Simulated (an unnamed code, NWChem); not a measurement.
Ligand exchange: C2H8OSi + SiH3(InH2) → C2H10Si2 + InH2(OH)

Species: C2H8OSi `CC[SiH2]O`, singlet; SiH3(InH2), singlet; C2H10Si2 `CC[SiH2][SiH3]`, singlet; InH2(OH), singlet. The partners trade OH for SiH3: Si–OH and In–SiH3 bonds give way to Si–SiH3 and In–OH.

Shapes, held fixed at every level: PBE0-D4/def2-TZVP. Flexible molecules stand in one conformer, not always the lowest. Programs: the unnamed code. Electronic energies: no zero-point or thermal term.

```json
{"level": "HF/def2-SVP", "kind": "Hartree–Fock", "ΔE (kJ/mol)": "+97.0", "less CCSD(T)/def2-TZVPP": "+20.1"}
{"level": "r2SCAN-D4/def2-TZVPP", "kind": "meta-GGA", "ΔE (kJ/mol)": "+73.1", "less CCSD(T)/def2-TZVPP": "-3.8"}
{"level": "PBE0-D4/def2-TZVPP", "kind": "global hybrid", "ΔE (kJ/mol)": "+74.5", "less CCSD(T)/def2-TZVPP": "-2.4"}
{"level": "r2SCAN0-D4/def2-TZVPP", "kind": "global hybrid", "ΔE (kJ/mol)": "+82.4", "less CCSD(T)/def2-TZVPP": "+5.5"}
{"level": "wB97M-V/def2-TZVPP", "kind": "range-separated hybrid", "ΔE (kJ/mol)": "+83.0", "less CCSD(T)/def2-TZVPP": "+6.1"}
{"level": "B2PLYP/def2-TZVPP", "kind": "double hybrid", "ΔE (kJ/mol)": "+78.2", "less CCSD(T)/def2-TZVPP": "+1.3"}
{"level": "MP2/def2-SVP", "kind": "perturbation theory", "ΔE (kJ/mol)": "+70.3", "less CCSD(T)/def2-TZVPP": "-6.6"}
{"level": "CCSD(T)/def2-TZVPP", "kind": "coupled cluster or CI", "ΔE (kJ/mol)": "+76.9", "less CCSD(T)/def2-TZVPP": "0.0"}
```

The highest level, CCSD(T)/def2-TZVPP, gives ΔE = +76.9 kJ/mol; the levels span +70.3 to +97.0. The column of differences is taken from that level and isn't an error. No measured value is set beside it here. For atoms past krypton def2 sets carry core potentials with scalar relativity. Outer-core shells of In are correlated in most correlated rows, in sets that cover them unevenly.

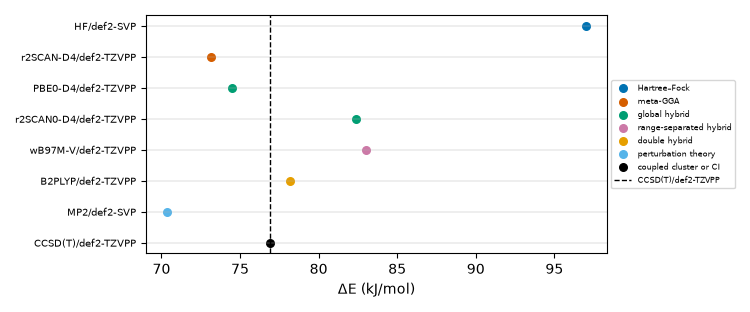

The values of the table, level by level.

Time and hardware: 32 timed runs behind this (inputs of 5 to 14 atoms), on 1 to 4 threads of various AMD EPYC, Arm Neoverse and Intel Xeon processors (where recorded). Among them: PBE0-D4/def2-TZVPP single point in the unnamed code (4 runs), 0.96 to 3.5 s each on 2 to 4 threads; PBE0-D4/def2-TZVP vibrational analysis in the unnamed code (3 runs), 24 s to 3.1 min each on 2 to 4 threads. Each time covers all that its run computed. Some hosts were shared, so the times are rough. The unnamed code was a development build.
